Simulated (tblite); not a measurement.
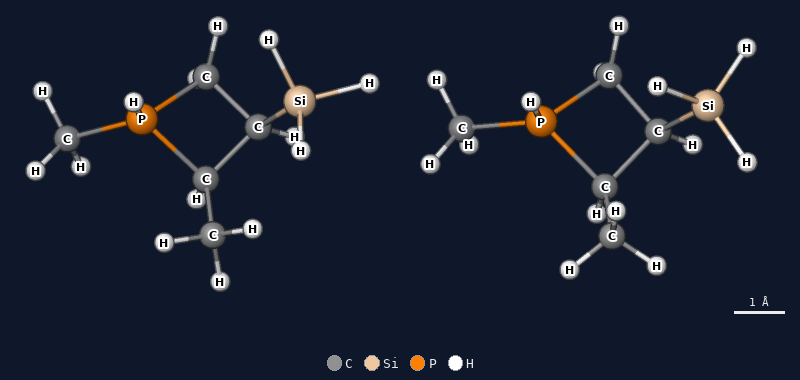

Two geometries of C5H14PSi (charge +1), drawn at one scale. One is the start of a relaxation, the other its converged end. A ball-and-stick model, seen from a free direction.

Computed with GFN2-xTB geometry optimisation, gas phase in tblite 0.8.0. 

Which one is relaxed?

Answer. The right one is the relaxed one. The atom that moves furthest after the best rigid fit is an H atom (1.19 Å). By element the largest moves are H 1.19 Å, C 0.27 Å, P 0.20 Å, Si 0.19 Å. Among the contacts that change: P–Si 3.378 → 3.590 Å, C–Si 1.837 → 1.928 Å, C–C 1.484 → 1.558 Å, C–C 1.518 → 1.555 Å. Bond angles that change, for instance: C–P–C 109.7° → 122.5°, C–Si–H 116.0° → 107.9°, C–P–H 116.5° → 108.8°. Among other motions, torsion angles change about C–C by about 45°, C–Si by about 45°. After 123 geometry steps the energy has fallen by 100.5 kJ/mol.
